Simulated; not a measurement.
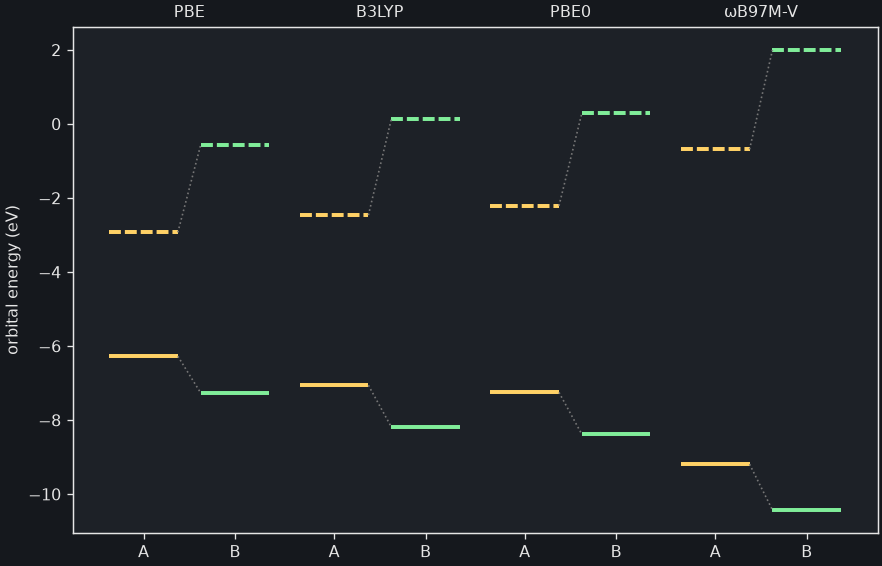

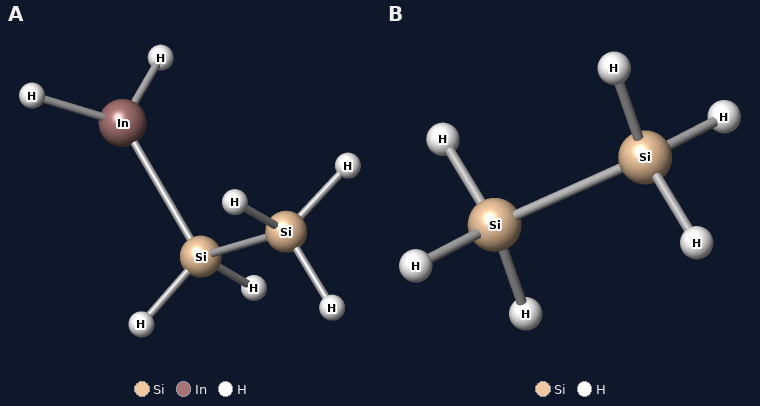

One change: A, InSi₂H₇ (SMILES [SiH3][SiH2][InH2]), becomes B, Si₂H₆ (SMILES [SiH3][SiH3]). InH₂ on Si is replaced by H. HOMO (solid) and LUMO (dashed) computed in def2-TZVPP at PBE0-D4/def2-TZVP geometries, both minima by their frequencies, gas phase. Empty levels above zero depend strongly on the basis.

Q: What does the change do to HOMO and LUMO?

A: PBE: the HOMO falls by 0.99 eV, the LUMO rises by 2.36 eV, and the separation goes from 3.35 to 6.70 eV. B3LYP: the HOMO falls by 1.13 eV, the LUMO rises by 2.59 eV, and the separation goes from 4.60 to 8.31 eV. PBE0: the HOMO falls by 1.14 eV, the LUMO rises by 2.50 eV, and the separation goes from 5.04 to 8.68 eV. ωB97M-V: the HOMO falls by 1.24 eV, the LUMO rises by 2.68 eV, and the separation goes from 8.50 to 12.42 eV.

Q: Do the functionals agree on the effect?

A: They agree on the direction for both levels; the HOMO shift lies between −1.24 and −0.99 eV and the LUMO shift between 2.36 and 2.68 eV, while the separations themselves differ by up to 5.7 eV between functionals.

Known limits of this run: core potentials past krypton; spin-orbit coupling is left out, and with In it can shift these values.
